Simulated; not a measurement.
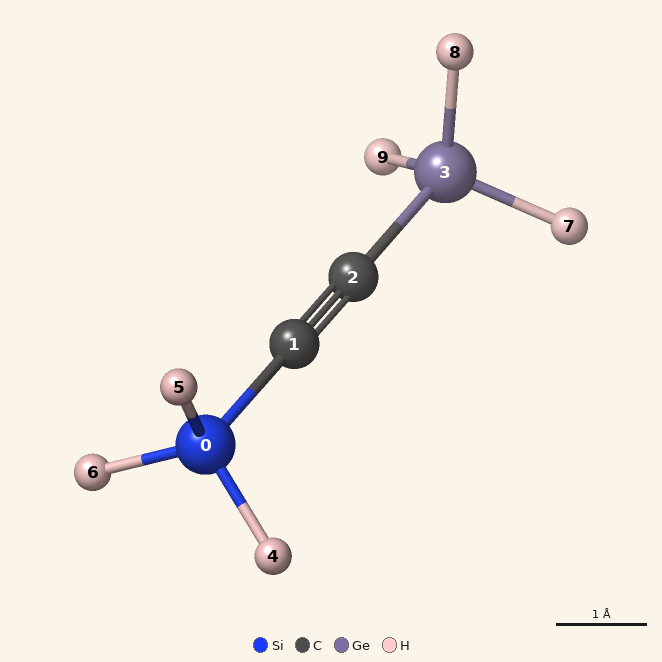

The structure as it stands in the input. Atoms are numbered from 0, in the order of the input.

The calculation was set up as follows.

```yaml
crystal:
  periodic: [false, false, false]
  atoms:
    - {symbol: Si, position_ang: [-1.195462, 1.664498, -1.346818]}
    - {symbol: C, position_ang: [-0.307495, 0.425381, -0.346914]}
    - {symbol: C, position_ang: [0.285719, -0.398714, 0.317392]}
    - {symbol: Ge, position_ang: [1.220909, -1.687097, 1.357329]}
    - {symbol: H, position_ang: [-2.005245, 0.974227, -2.380688]}
    - {symbol: H, position_ang: [-2.086352, 2.460623, -0.467262]}
    - {symbol: H, position_ang: [-0.212986, 2.562255, -2.002524]}
    - {symbol: H, position_ang: [0.755857, -3.085839, 0.936943]}
    - {symbol: H, position_ang: [0.905398, -1.442516, 2.837231]}
    - {symbol: H, position_ang: [2.722857, -1.524118, 1.098212]}
basis:
  gaussian: {orbitals: def2-SVP}
hamiltonian: {xc: {name: revPBE}}
md: {timestep: 0.5 fs, n_steps: 20, ensemble: nvt_langevin, temperature: 500, initial_velocities: maxwell_boltzmann, friction: 0.01, seed: 116}
```

Command:

```sh
dft run in.yaml --threads 4 --pin off --events-out ev --progress --plain --max-ram 10444MiB
```

Result (its end):

```
mean field -66547.44271030 eV, -2445.5734121268 hartree, gradient 1.3e-5 eV, S^2 0.000000; 1 other end points of the search recorded, 0 dependent functions left out
the calculation of the forces begins
reference -66547.44276483 eV, -2445.5734141306 hartree; 32, 32 occupied and 76, 76 virtual orbitals, 1211 factors
md step    20: t =    10.00 fs  T =   275.9 K  F+E_penalty+E_count = -66547.44271030 eV  E_kin = 0.356566 eV  (27 SCF iters)
Total energy: -66547.44276483 eV, -2445.5734141306 hartree
Atom 0 at    -1.178498     1.594605    -1.368216 Å, force    -2.348069     0.704229    -0.920060 eV/Å
Atom 1 at    -0.293609     0.527777    -0.265131 Å, force     2.742245    -4.125119     2.453043 eV/Å
Atom 2 at     0.289749    -0.420233     0.384241 Å, force    -2.872078     4.093230    -2.565081 eV/Å
Atom 3 at     1.217668    -1.671675     1.350793 Å, force     1.959226    -1.691062    -0.155956 eV/Å
Atom 4 at    -2.045614     0.836516    -2.426285 Å, force     0.629150     0.189877     0.563409 eV/Å
Atom 5 at    -2.220918     2.262845    -0.464340 Å, force     0.312964     0.119230    -0.349557 eV/Å
Atom 6 at    -0.376183     2.588218    -2.126748 Å, force     0.323578     0.199960     0.022042 eV/Å
Atom 7 at     0.909072    -3.155487     0.916816 Å, force    -0.300199     0.374607     0.202219 eV/Å
Atom 8 at     1.140591    -1.499419     2.872724 Å, force    -0.038198     0.098610     0.175784 eV/Å
Atom 9 at     2.693918    -1.516110     0.749103 Å, force    -0.408619     0.036439     0.574154 eV/Å
Dipole moment:     0.070538    -0.074535     0.095206 e Å
```

The calculation finished and met its thresholds.

The run behind this (10 atoms in its input) took 7.5 s of wall time on 4 threads of AMD EPYC 9R45. The host was shared with other jobs. The program was a development build.
